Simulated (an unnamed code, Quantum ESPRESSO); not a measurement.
## AlAs (zinc blende): bulk modulus from a few volumes

How stiff is zinc blende AlAs under hydrostatic load? Each row scales the relaxed cell evenly and relaxes the atoms. The phase is followed to these pressures whether or not it stays the stable one.

Calculated with Quantum ESPRESSO 7.5, LDA, GBRV 1.5 ultrasoft potentials, cutoff 680 eV, Fermi–Dirac smearing 0.02 eV, k-mesh 9×9×9, no spin polarisation, no spin-orbit coupling in one row; meshes follow the cell at fixed spacing.

Reference cell, relaxed at zero pressure with LDA (F-43m): a = 3.9852 Å, b = 3.9852 Å, c = 3.9852 Å, α = 60.00°, β = 60.00°, γ = 60.00°.

```csv
atom,x,y,z
As,0.7500,0.7500,0.7500
Al,0.0000,0.0000,0.0000
```

```csv
V (Å³/atom),V/V0,P (GPa),E − E0 (meV/atom)
21.0351,0.9400,5.342,21.4
21.4826,0.9600,3.371,9.2
21.9302,0.9800,1.597,2.2
22.8253,1.0200,−1.435,2.5
23.2728,1.0400,−2.726,8.3
```

V0 = 22.3777 Å³ an atom, where the residual pressure P0 is +0.002 GPa. **Question.** Fit the Birch–Murnaghan law and give the pressure and the energy at V = 23.7204 Å³ an atom, a row left out above.

With the Eulerian strain f = ½[(V0/V)^(2/3) − 1] and F = (P − P0)/[3f(1 + 2f)^(5/2)], the third-order law is the line F = B0 + (3/2) B0 (B′ − 4) f.

| f | F (GPa) |
| --- | --- |
| 0.02106 | 76.26 |
| 0.01379 | 76.06 |
| 0.00678 | 75.83 |
| −0.00656 | 75.49 |
| −0.01290 | 75.23 |

A straight line through the 5 rows: the means are 0.004434 for f and 75.774 for F, Σ(Δx)² = 0.0007908 and ΣΔxΔy = 0.02344, so the slope is 0.02344/0.0007908 = 29.64 and the intercept 75.774 − (29.64)(0.004434) = 75.643.

Hence B0 = 75.6 GPa and B′ = 4 + (29.6)/(1.5 × 75.6) = 4.26. For the withheld volume f = −0.01905, F = 75.08 GPa and P = −3.89 GPa, an extrapolation past the fitted rows. The run itself gives −3.89 GPa, so the estimate misses by 0.00 GPa, a rounding's worth.

Integrating the same law gives E − E0 = (9/2) B0 V0 f²[1 + (B′ − 4) f] + P0(V0 − V), with 1 GPa Å³ = 6.2415 meV: 17.2 meV an atom. The run itself gives 17.6 meV, so the estimate misses by 0.4 meV; the fitted rows themselves lie up to 0.5 meV off the law.

The same fit over all rows at other levels or in other programs gives B0 = 72 GPa with PBEsol (Quantum ESPRESSO, GBRV), 72 GPa with PBEsol (Quantum ESPRESSO, PseudoDojo) and 72 GPa with PBEsol (unnamed code).

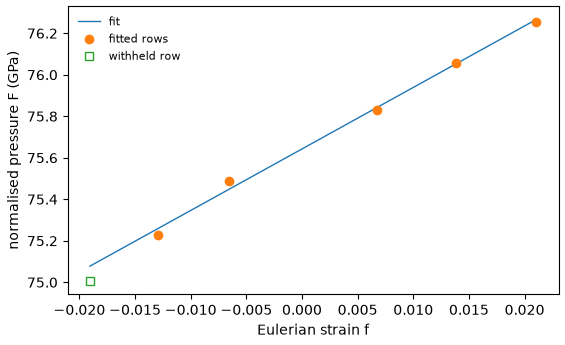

The fitted law, the rows behind it and the withheld row.

Measured cost of this study's runs, whether or not they are used above (AlAs, 2 atoms), on shared hosts:

| program | run | level | k-mesh | cutoff | hardware | runs | wall time |
| --- | --- | --- | --- | --- | --- | --- | --- |
| unnamed code | cell relaxation | PBEsol | 9×9×9 | 600 eV | 8 threads of Arm Neoverse V2 | 1 | 2 s |
| unnamed code | relaxation of atoms and bands | PBEsol | 8×8×8 | 600 eV | 8 threads of Arm Neoverse V2 | 7 | 1.8 to 1.9 s each |

[Logs are printed without paths, hosts, clocks, repeated set-up lines and the standing remarks that a program may print on its own settings, such as how far it seeks lower states.]
